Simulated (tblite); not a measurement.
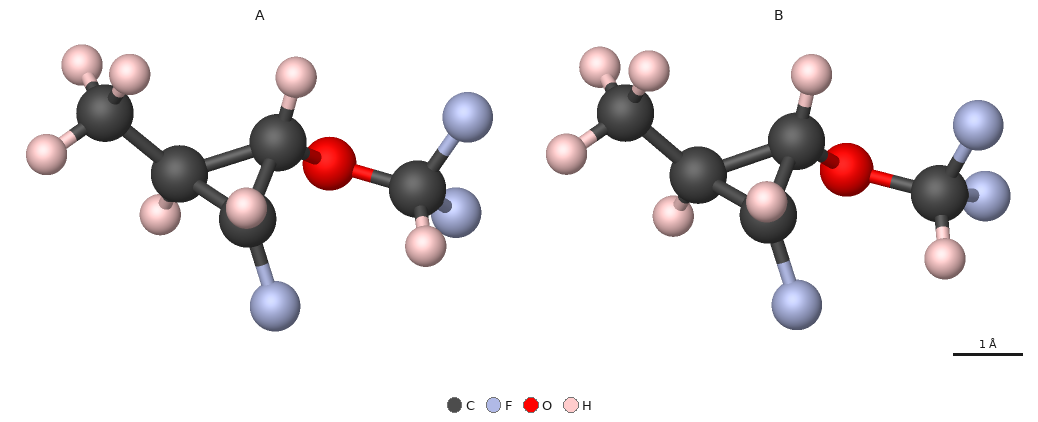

Two geometries of C5H7F3O, drawn at one scale. One is the start of a relaxation, the other its converged end. A ball-and-stick model, seen at a tilt.

Theory: tblite, GFN2-xTB geometry optimisation, gas phase. 

Which one is relaxed?

Structure A is the relaxed one. The largest moves after the best rigid fit, 0.29 Å, are those of F atoms. Largest moves by element: F 0.29 Å, H 0.28 Å, O 0.10 Å, C 0.08 Å. Some distances before and after: C–O 1.421 → 1.355 Å, C–O 1.444 → 1.403 Å, C–F 1.398 → 1.363 Å, C–H 1.081 → 1.106 Å. Among the angles between lasting bonds that change: C–C–H 118.5° → 113.9°, C–C–H 118.9° → 114.5°, F–C–H 111.0° → 106.8°. Over 76 geometry steps the energy falls by 0.204 eV.

Timing: the GFN2-xTB geometry optimisation behind this (16 atoms in its input) needed 0.44 s on one thread of Arm Neoverse V1, with a peak memory of 0.24 GiB. The host was shared with other jobs.
